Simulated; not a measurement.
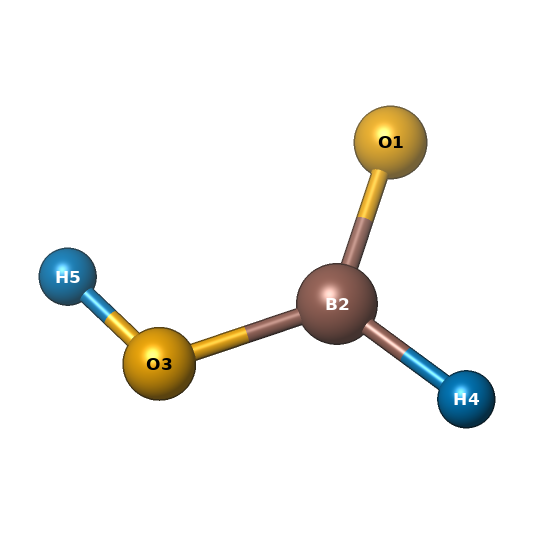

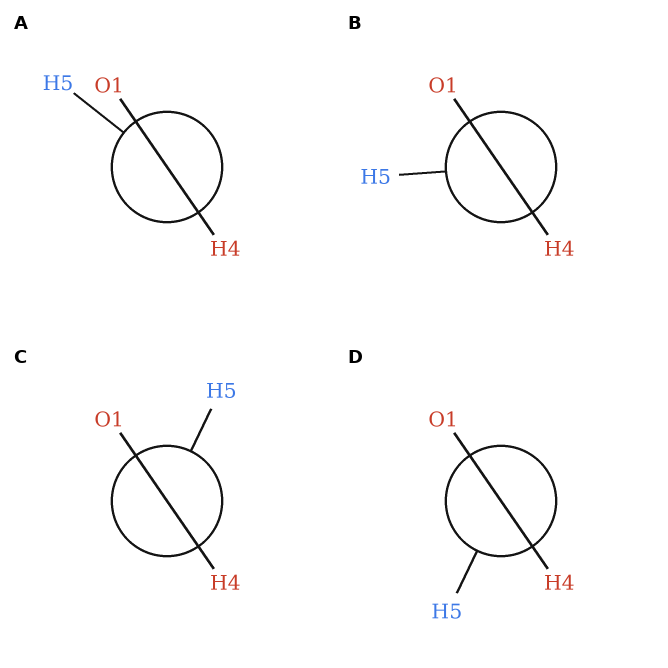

Distant atoms are faded towards the background colour. Bonds that would overlap in a projection are set slightly apart. State: neutral, doublet. Computed geometry: PBE0-D4/def2-TZVP optimisation. No frequency run is at hand to confirm it as a minimum.

Which Newman projection shows the view along B2–O3, with B2 in front?

A. The torsion angle O1–B2–O3–H5 is 0°, synperiplanar (eclipsed).

Time and hardware: the PBE0-D4/def2-TZVP relaxation behind this (5 atoms in its input) took 6 s on 2 threads of AMD EPYC 9B45. The host was shared, and the program was a development build.
